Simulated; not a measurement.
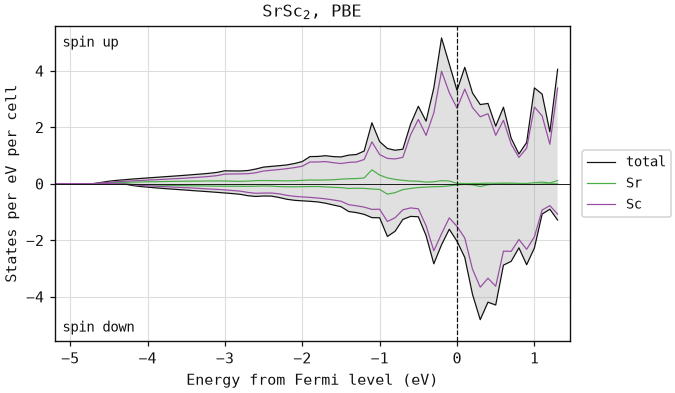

Density of states. Energies are counted from the Fermi level. The partial curves are projected on Löwdin-orthogonalised atomic shells. Spin-down states are drawn negative.

The material is SrSc₂, space group P6/mmm (No. 191), 3 atoms in the cell.

Method: DFT PBE, scalar-relativistic, plane waves, PAW, spin-polarised, 12×12×14 k mesh, 420 eV cutoff, Gaussian smearing of 0.1 eV.

Q: Metal or insulator, and how many states lie at the Fermi level?

A: It is a metal. The density of states at the Fermi level is about 6.5 per eV and cell (mean within 0.25 eV), or 2.2 per atom.

Q: Is the cell magnetic? Give the net moment.

A: The two spin channels differ: the cell has a net moment of 1.4 μB, with spin up in the majority.

Q: How spin-polarised are the states at the Fermi level?

A: At the Fermi level spin up gives about 4 and spin down about 2.5 states per eV, a polarisation (up − down)/(up + down) of about 0.2.

The structure is an invented one, so it need not be a known or stable phase.

The run behind this (3 atoms in its input, 2 SCF iterations) took 89 s of wall time on one thread of Arm Neoverse V1, with a peak memory of 0.71 GiB. The host was shared, so the time is rough. The program was a development build.
